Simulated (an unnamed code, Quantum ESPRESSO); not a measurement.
# Complex bands of SiC, zinc blende type, lattice constant set to 4.142 Å, part 2 of 3

How good a tunnel barrier is SiC, zinc blende type, lattice constant set to 4.142 Å?

Quantum ESPRESSO 7.5; plane-wave DFT, LDA, GBRV ultrasoft pseudopotentials; cross-check by the unnamed code with PAW datasets.

So far. Step 2 (Ground state): The run needed 10 iterations to bring the estimated error under 1e-09 Ry.

**3. Complex bands with pwcond.x**

Level of this step: complex band structure by pwcond; plane-wave DFT, LDA, GBRV ultrasoft pseudopotentials (Quantum ESPRESSO).

ikind = 0 solves one period of the crystal for all kz, real and complex, at each energy and k across. ewind and epsproj trim the two-dimensional plane-wave basis; nz1 sets the subslabs.

cbs.in reads:

```
&inputcond
  outdir = './out'
  prefixl = 'scf'
  band_file = 'cbs'
  ikind = 0
  ewind = 4.0
  epsproj = 1e-05
  nz1 = 7
  energy0 = 4.93
  denergy = -0.17
/
4
  0.00000000 0.00000000 1.00000000
  0.50000000 0.00000000 1.00000000
  0.50000000 0.50000000 1.00000000
  0.25000000 0.00000000 1.00000000
42
```

On the command line:

```sh
> OMP_NUM_THREADS=1 mpirun -n 2 pwcond.x -in cbs.in > cbs.out
```

The program printed:

```text
[banner, memory and clock lines left out]
Program PWCOND v.7.5 starts

          URL

     ./out/scf.save/

     IMPORTANT: XC functional enforced from input :
     Exchange-correlation= PZ
                           (   1   1   0   0   0   0   0)
     Any further DFT definition will be discarded
     Please, verify this is what you really want

     Reading collected, re-writing distributed wavefunctions

===== INPUT FILE containing the left lead =====

     GEOMETRY:

     lattice parameter (alat)  =       5.5347  a.u.
     the volume                =     239.7711 (a.u.)^3
     the cross section         =      30.6329 (a.u.)^2
     l of the unit cell        =       1.4142 (alat)
     number of atoms/cell      =            4
     number of atomic types    =            2

     crystal axes: (cart. coord. in units of alat)
               a(1) = (  1.0000  0.0000  0.0000 )
               a(2) = (  0.0000  1.0000  0.0000 )
               a(3) = (  0.0000  0.0000  1.4142 )

   Cartesian axes

     site n.     atom                  positions (alat units)
          1        Si     tau(  1)=(  0.0000  0.0000  1.4142  )
          2        C      tau(  2)=(  0.5000  0.0000  0.3536  )
          3        Si     tau(  3)=(  0.5000  0.5000  0.7071  )
          4        C      tau(  4)=(  0.0000  0.5000  1.0607  )

     nr1s                      =           24
     nr2s                      =           24
     nr3s                      =           32
     nr1sx                     =           24
     nr2sx                     =           24
     nr3sx                     =           32
     nr1                       =           25
     nr2                       =           25
     nr3                       =           36
     nr1x                      =           25
     nr2x                      =           25
     nr3x                      =           36

 _______________________________
  Radii of nonlocal spheres:

     type       ibeta     ang. mom.          radius (alat units)
       Si         1         0                    0.3114
       Si         2         0                    0.3114
       Si         3         1                    0.3114
       Si         4         1                    0.3114
       Si         5         2                    0.3114
       Si         6         2                    0.3114
       C          1         0                    0.2380
       C          2         0                    0.2380
       C          3         1                    0.2380
       C          4         1                    0.2380
----- General information -----

----- Complex band structure calculation -----

     nrx                       =           24
     nry                       =           24
     nz1                       =            7

     energy0               =         4.9E+00
     denergy               =        -1.7E-01
     nenergy               =         42
     ecut2d                =         4.0E+01
     ewind                 =         4.0E+00
     epsproj               =         1.0E-05

     number of k_|| points=    4
                       cryst. coord.
        k(    1) = (   0.0000000   0.0000000), wk =   0.2500000
        k(    2) = (   0.5000000   0.0000000), wk =   0.2500000
        k(    3) = (   0.5000000   0.5000000), wk =   0.2500000
        k(    4) = (   0.2500000   0.0000000), wk =   0.2500000
----- Information about left lead -----

     nocros                   =           18
     noins                    =           34
     norb                     =           70
     norbf                    =           70
     nrz                      =           32

      iorb      type   ibeta   ang. mom.   m       position (alat)
        1        1       1        0        1   taunew(   1)=(  0.0000  0.0000  0.0000)
        2        1       2        0        1   taunew(   2)=(  0.0000  0.0000  0.0000)
        3        1       3        1        1   taunew(   3)=(  0.0000  0.0000  0.0000)
        4        1       3        1        2   taunew(   4)=(  0.0000  0.0000  0.0000)
        5        1       3        1        3   taunew(   5)=(  0.0000  0.0000  0.0000)
        6        1       4        1        1   taunew(   6)=(  0.0000  0.0000  0.0000)
        7        1       4        1        2   taunew(   7)=(  0.0000  0.0000  0.0000)
        8        1       4        1        3   taunew(   8)=(  0.0000  0.0000  0.0000)
        9        1       5        2        1   taunew(   9)=(  0.0000  0.0000  0.0000)
       10        1       5        2        2   taunew(  10)=(  0.0000  0.0000  0.0000)
       11        1       5        2        3   taunew(  11)=(  0.0000  0.0000  0.0000)
       12        1       5        2        4   taunew(  12)=(  0.0000  0.0000  0.0000)
       13        1       5        2        5   taunew(  13)=(  0.0000  0.0000  0.0000)
       14        1       6        2        1   taunew(  14)=(  0.0000  0.0000  0.0000)
       15        1       6        2        2   taunew(  15)=(  0.0000  0.0000  0.0000)
       16        1       6        2        3   taunew(  16)=(  0.0000  0.0000  0.0000)
       17        1       6        2        4   taunew(  17)=(  0.0000  0.0000  0.0000)
       18        1       6        2        5   taunew(  18)=(  0.0000  0.0000  0.0000)
       19        2       1        0        1   taunew(  19)=(  0.5000  0.0000  0.3536)
       20        2       2        0        1   taunew(  20)=(  0.5000  0.0000  0.3536)
       21        2       3        1        1   taunew(  21)=(  0.5000  0.0000  0.3536)
       22        2       3        1        2   taunew(  22)=(  0.5000  0.0000  0.3536)
       23        2       3        1        3   taunew(  23)=(  0.5000  0.0000  0.3536)
       24        2       4        1        1   taunew(  24)=(  0.5000  0.0000  0.3536)
       25        2       4        1        2   taunew(  25)=(  0.5000  0.0000  0.3536)
       26        2       4        1        3   taunew(  26)=(  0.5000  0.0000  0.3536)
       27        1       1        0        1   taunew(  27)=(  0.5000  0.5000  0.7071)
       28        1       2        0        1   taunew(  28)=(  0.5000  0.5000  0.7071)
       29        1       3        1        1   taunew(  29)=(  0.5000  0.5000  0.7071)
       30        1       3        1        2   taunew(  30)=(  0.5000  0.5000  0.7071)
       31        1       3        1        3   taunew(  31)=(  0.5000  0.5000  0.7071)
       32        1       4        1        1   taunew(  32)=(  0.5000  0.5000  0.7071)
       33        1       4        1        2   taunew(  33)=(  0.5000  0.5000  0.7071)
       34        1       4        1        3   taunew(  34)=(  0.5000  0.5000  0.7071)
       35        1       5        2        1   taunew(  35)=(  0.5000  0.5000  0.7071)
       36        1       5        2        2   taunew(  36)=(  0.5000  0.5000  0.7071)
       37        1       5        2        3   taunew(  37)=(  0.5000  0.5000  0.7071)
       38        1       5        2        4   taunew(  38)=(  0.5000  0.5000  0.7071)
       39        1       5        2        5   taunew(  39)=(  0.5000  0.5000  0.7071)
       40        1       6        2        1   taunew(  40)=(  0.5000  0.5000  0.7071)
       41        1       6        2        2   taunew(  41)=(  0.5000  0.5000  0.7071)
       42        1       6        2        3   taunew(  42)=(  0.5000  0.5000  0.7071)
       43        1       6        2        4   taunew(  43)=(  0.5000  0.5000  0.7071)
       44        1       6        2        5   taunew(  44)=(  0.5000  0.5000  0.7071)
       45        2       1        0        1   taunew(  45)=(  0.0000  0.5000  1.0607)
       46        2       2        0        1   taunew(  46)=(  0.0000  0.5000  1.0607)
       47        2       3        1        1   taunew(  47)=(  0.0000  0.5000  1.0607)
       48        2       3        1        2   taunew(  48)=(  0.0000  0.5000  1.0607)
       49        2       3        1        3   taunew(  49)=(  0.0000  0.5000  1.0607)
       50        2       4        1        1   taunew(  50)=(  0.0000  0.5000  1.0607)
       51        2       4        1        2   taunew(  51)=(  0.0000  0.5000  1.0607)
       52        2       4        1        3   taunew(  52)=(  0.0000  0.5000  1.0607)
       53        1       1        0        1   taunew(  53)=(  0.0000  0.0000  1.4142)
       54        1       2        0        1   taunew(  54)=(  0.0000  0.0000  1.4142)
       55        1       3        1        1   taunew(  55)=(  0.0000  0.0000  1.4142)
       56        1       3        1        2   taunew(  56)=(  0.0000  0.0000  1.4142)
       57        1       3        1        3   taunew(  57)=(  0.0000  0.0000  1.4142)
       58        1       4        1        1   taunew(  58)=(  0.0000  0.0000  1.4142)
       59        1       4        1        2   taunew(  59)=(  0.0000  0.0000  1.4142)
       60        1       4        1        3   taunew(  60)=(  0.0000  0.0000  1.4142)
       61        1       5        2        1   taunew(  61)=(  0.0000  0.0000  1.4142)
       62        1       5        2        2   taunew(  62)=(  0.0000  0.0000  1.4142)
       63        1       5        2        3   taunew(  63)=(  0.0000  0.0000  1.4142)
       64        1       5        2        4   taunew(  64)=(  0.0000  0.0000  1.4142)
       65        1       5        2        5   taunew(  65)=(  0.0000  0.0000  1.4142)
       66        1       6        2        1   taunew(  66)=(  0.0000  0.0000  1.4142)
       67        1       6        2        2   taunew(  67)=(  0.0000  0.0000  1.4142)
       68        1       6        2        3   taunew(  68)=(  0.0000  0.0000  1.4142)
       69        1       6        2        4   taunew(  69)=(  0.0000  0.0000  1.4142)
       70        1       6        2        5   taunew(  70)=(  0.0000  0.0000  1.4142)
    k slab    z(k)  z(k+1)     crossing(iorb=1,norb)
    1   0.0000 0.0442 0.0442   1111111111111111110000000000000000000000000000000000000000000000000000
    2   0.0442 0.0884 0.0442   1111111111111111110000000000000000000000000000000000000000000000000000
    3   0.0884 0.1326 0.0442   1111111111111111111111111100000000000000000000000000000000000000000000
    4   0.1326 0.1768 0.0442   1111111111111111111111111100000000000000000000000000000000000000000000
    5   0.1768 0.2210 0.0442   1111111111111111111111111100000000000000000000000000000000000000000000
    6   0.2210 0.2652 0.0442   1111111111111111111111111100000000000000000000000000000000000000000000
    7   0.2652 0.3094 0.0442   1111111111111111111111111100000000000000000000000000000000000000000000
    8   0.3094 0.3536 0.0442   1111111111111111111111111100000000000000000000000000000000000000000000
    9   0.3536 0.3977 0.0442   0000000000000000001111111111111111111111111100000000000000000000000000
   10   0.3977 0.4419 0.0442   0000000000000000001111111111111111111111111100000000000000000000000000
   11   0.4419 0.4861 0.0442   0000000000000000001111111111111111111111111100000000000000000000000000
   12   0.4861 0.5303 0.0442   0000000000000000001111111111111111111111111100000000000000000000000000
   13   0.5303 0.5745 0.0442   0000000000000000001111111111111111111111111100000000000000000000000000
   14   0.5745 0.6187 0.0442   0000000000000000001111111111111111111111111100000000000000000000000000
   15   0.6187 0.6629 0.0442   0000000000000000000000000011111111111111111100000000000000000000000000
   16   0.6629 0.7071 0.0442   0000000000000000000000000011111111111111111100000000000000000000000000
   17   0.7071 0.7513 0.0442   0000000000000000000000000011111111111111111100000000000000000000000000
   18   0.7513 0.7955 0.0442   0000000000000000000000000011111111111111111100000000000000000000000000
   19   0.7955 0.8397 0.0442   0000000000000000000000000011111111111111111111111111000000000000000000
   20   0.8397 0.8839 0.0442   0000000000000000000000000011111111111111111111111111000000000000000000
   21   0.8839 0.9281 0.0442   0000000000000000000000000011111111111111111111111111000000000000000000
   22   0.9281 0.9723 0.0442   0000000000000000000000000011111111111111111111111111000000000000000000
   23   0.9723 1.0165 0.0442   0000000000000000000000000011111111111111111111111111000000000000000000
   24   1.0165 1.0607 0.0442   0000000000000000000000000011111111111111111111111111000000000000000000
   25   1.0607 1.1049 0.0442   0000000000000000000000000000000000000000000011111111111111111111111111
   26   1.1049 1.1490 0.0442   0000000000000000000000000000000000000000000011111111111111111111111111
   27   1.1490 1.1932 0.0442   0000000000000000000000000000000000000000000011111111111111111111111111
   28   1.1932 1.2374 0.0442   0000000000000000000000000000000000000000000011111111111111111111111111
   29   1.2374 1.2816 0.0442   0000000000000000000000000000000000000000000011111111111111111111111111
   30   1.2816 1.3258 0.0442   0000000000000000000000000000000000000000000011111111111111111111111111
   31   1.3258 1.3700 0.0442   0000000000000000000000000000000000000000000000000000111111111111111111
   32   1.3700 1.4142 0.0442   0000000000000000000000000000000000000000000000000000111111111111111111
 ngper, shell number =           97          16
 ngper, n2d =           97          80
---  E-Ef =    4.9300000  k =    0.0000000   0.0000000
---  ie =          1  ik =          1
 Nchannels of the left tip =            2
 Right moving states:
   k1(2pi/a)   k2(2pi/a)   E-Ef (eV)
   0.1410768   0.0000000   4.9300000
  -0.4597561  -0.0000000   4.9300000
 Left moving states:
   k1(2pi/a)   k2(2pi/a)   E-Ef (eV)
  -0.1410764   0.0000000   4.9300000
   0.4597555  -0.0000000   4.9300000

---  E-Ef =    4.7600000  k =    0.0000000   0.0000000
---  ie =          2  ik =          1
 Nchannels of the left tip =            1
 Right moving states:
   k1(2pi/a)   k2(2pi/a)   E-Ef (eV)
  -0.4744235  -0.0000000   4.7600000
 Left moving states:
   k1(2pi/a)   k2(2pi/a)   E-Ef (eV)
   0.4744229  -0.0000000   4.7600000
[... further energies and points left out ...]
---  E-Ef =   -1.8700000  k =    0.2500000   0.0000000
---  ie =         41  ik =          4
 Nchannels of the left tip =            2
 Right moving states:
   k1(2pi/a)   k2(2pi/a)   E-Ef (eV)
   0.4453012   0.0000000  -1.8700000
   0.4711616   0.0000000  -1.8700000
 Left moving states:
   k1(2pi/a)   k2(2pi/a)   E-Ef (eV)
  -0.4453024  -0.0000000  -1.8700000
  -0.4711619  -0.0000000  -1.8700000

---  E-Ef =   -2.0400000  k =    0.2500000   0.0000000
---  ie =         42  ik =          4
 Nchannels of the left tip =            2
 Right moving states:
   k1(2pi/a)   k2(2pi/a)   E-Ef (eV)
   0.4003247   0.0000000  -2.0400000
   0.4531561   0.0000000  -2.0400000
 Left moving states:
   k1(2pi/a)   k2(2pi/a)   E-Ef (eV)
  -0.4003259  -0.0000000  -2.0400000
  -0.4531565  -0.0000000  -2.0400000

Note: The following floating-point exceptions are signalling: IEEE_UNDERFLOW_FLAG IEEE_DENORMAL
Note: The following floating-point exceptions are signalling: IEEE_UNDERFLOW_FLAG IEEE_DENORMAL
```

Numbers from this step:

* peak of the smallest κ at the zone centre: 0.272 Å⁻¹
* energy of the peak at the zone centre: 0.68 eV
* peak of the smallest κ at (1/4, 0): 0.431 Å⁻¹

K across = (0, 0) in the cell's reciprocal vectors; values within 0.0025 1/Å of each other count once, columns are sorted by size at each energy, a dash where no further value was kept. Table of Im kz of the slowest decaying states by energy, zero at the highest filled level of the SCF mesh:

```csv
energy (eV),decay 1 (Å⁻¹),decay 2 (Å⁻¹),decay 3 (Å⁻¹)
-2.04,0.784,1.37,2.18
-1.70,0.735,1.33,2.16
-1.19,0.658,1.28,2.13
-0.85,0.605,1.25,2.11
-0.34,0.518,1.19,2.07
0.00,0.013,0.02,0.026
0.34,0.199,0.224,0.381
0.85,0.236,0.3,0.335
1.19,0.345,0.382,1.00
1.70,0.394,0.431,0.93
2.04,0.418,0.455,0.878
2.55,0.444,0.48,0.793
2.89,0.456,0.49,0.73
3.23,0.465,0.497,0.661
3.74,0.471,0.502,0.54
4.08,0.441,0.471,0.5
4.59,0.224,0.466,0.493
4.93,0.459,0.484,1.70
```

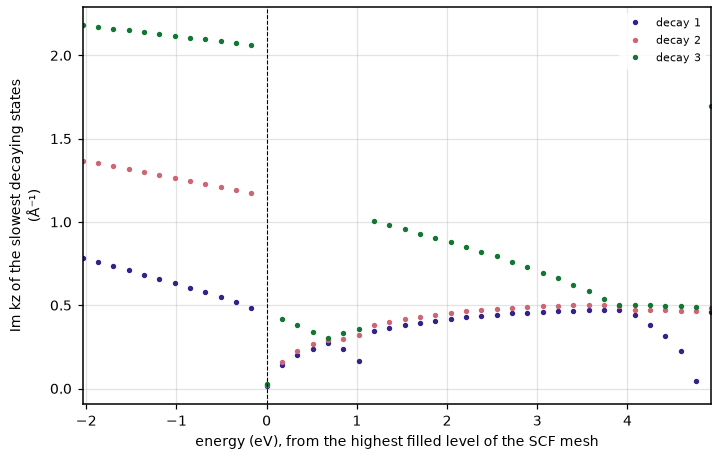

Im kz of the slowest decaying states, plotted against energy.

K across = (0, 0) in the cell's reciprocal vectors. Table of Re kz of states that move upwards by energy, zero at the highest filled level of the SCF mesh:

```
energy (eV)  channel 1 (Å⁻¹)  channel 2 (Å⁻¹)  channel 3 (Å⁻¹)
     -2.040           -0.737           -0.736           -0.563
     -1.530           -0.593           -0.593           -0.474
     -1.020           -0.453           -0.453           -0.375
     -0.510           -0.301           -0.301           -0.255
      0.000                -                -                -
      0.510                -                -                -
      1.020                -                -                -
      1.530            0.244                -                -
      2.040            0.381                -                -
      2.550            0.481                -                -
      3.060            0.564                -                -
      3.570            0.639                -                -
      4.080            0.708                -                -
      4.420            0.753                -                -
```

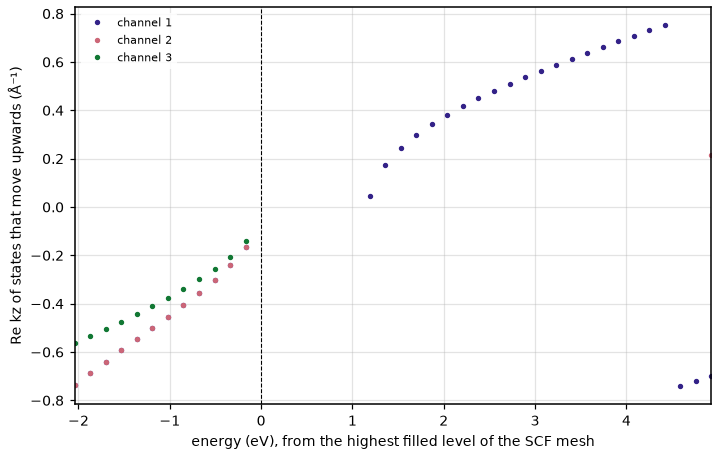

Re kz of states that move upwards against energy.

K across = (1/2, 0) in the cell's reciprocal vectors; values within 0.0025 1/Å of each other count once, columns are sorted by size at each energy, a dash where no further value was kept. The Im kz of the slowest decaying states by energy, zero at the highest filled level of the SCF mesh:

```csv
energy (eV),decay 1 (Å⁻¹),decay 2 (Å⁻¹),decay 3 (Å⁻¹)
-2.040,0.823,1.50,2.50
-1.530,0.573,1.45,2.47
-1.020,0.073,0.28,0.285
-0.510,0.21,0.632,1.34
0.000,0.279,0.732,1.28
0.510,0.328,0.777,1.22
1.020,0.364,0.798,1.16
1.530,0.391,0.803,1.09
2.040,0.41,0.798,1.02
2.550,0.424,0.785,0.949
3.060,0.431,0.764,0.871
3.570,0.431,0.738,0.786
4.080,0.425,0.693,0.705
4.420,0.416,0.625,0.68
```

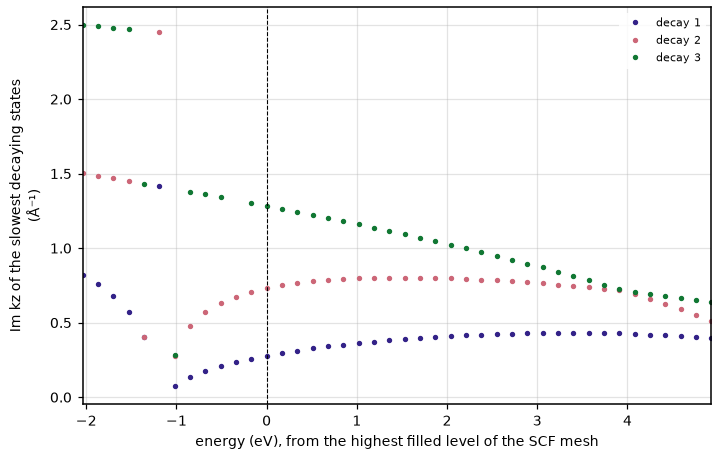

Im kz of the slowest decaying states, plotted against energy.

K across = (1/2, 1/2) in the cell's reciprocal vectors; values within 0.0025 1/Å of each other count once, columns are sorted by size at each energy, a dash where no further value was kept. The Im kz of the slowest decaying states by energy, zero at the highest filled level of the SCF mesh:

| energy (eV) | decay 1 (Å⁻¹) | decay 2 (Å⁻¹) | decay 3 (Å⁻¹) |
| --- | --- | --- | --- |
| -2.04 | 0.268 | 0.335 | 2.39 |
| -1.53 | 0.279 | 0.368 | 2.36 |
| -1.02 | 0.276 | 0.389 | 2.33 |
| -0.51 | 0.26 | 0.401 | 2.30 |
| 0.00 | 0.231 | 0.406 | 2.27 |
| 0.17 | 0.218 | 0.406 | 2.26 |
| 0.68 | 0.161 | 0.403 | 2.23 |
| 1.19 | 0.394 | 2.20 | 2.43 |
| 1.70 | 0.38 | 2.16 | 2.41 |
| 2.21 | 0.359 | 2.13 | 2.38 |
| 2.72 | 0.331 | 2.09 | 2.36 |
| 3.40 | 0.281 | 2.05 | 2.33 |
| 3.91 | 0.228 | 2.01 | 2.30 |
| 4.42 | 0.149 | 1.98 | 2.28 |
| 4.93 | 1.94 | 2.25 | - |

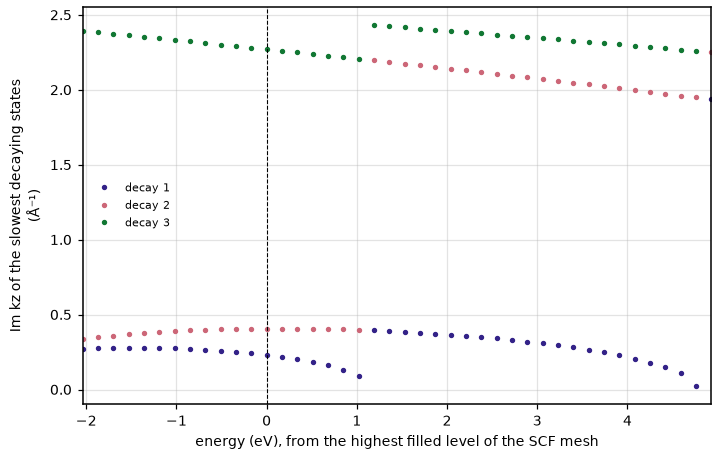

Im kz of the slowest decaying states against energy.

K across = (1/4, 0) in the cell's reciprocal vectors; values within 0.0025 1/Å of each other count once, columns are sorted by size at each energy, a dash where no further value was kept. Table of Im kz of the slowest decaying states by energy, zero at the highest filled level of the SCF mesh:

```csv
energy (eV),decay 1 (Å⁻¹),decay 2 (Å⁻¹),decay 3 (Å⁻¹)
-2.04,0.095,1.15,1.66
-1.53,1.08,1.61,1.81
-1.02,1.01,1.56,1.76
-0.51,0.098,0.94,1.51
0.00,0.18,0.238,0.864
0.17,0.266,0.271,0.838
0.68,0.33,0.429,0.756
1.19,0.375,0.527,0.667
1.70,0.408,0.569,0.601
2.21,0.431,0.456,0.663
2.72,0.311,0.446,0.722
3.40,0.454,0.862,0.903
3.91,0.452,0.857,1.29
4.42,0.443,0.827,1.23
4.93,0.427,0.792,1.16
```

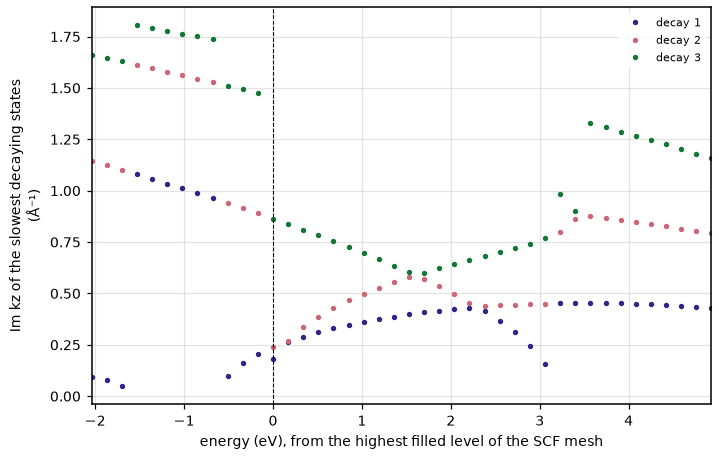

Im kz of the slowest decaying states, plotted against energy.

(Part 2 of 3 ends here.)

[Logs are printed without paths, hosts, clocks, repeated set-up lines and the standing remarks that a program may print on its own settings, such as how far it seeks lower states.]

[Hosts, paths, dates, database ids (printed as entryN), source tags and the programs' standing remarks are cut or masked in the printed files.]

[Maps of the electrostatic potential energy from the unnamed code leave out the sawtooth potential of an applied field or a dipole correction, so their vacuum need not be flat; planar profiles and work functions include it.]
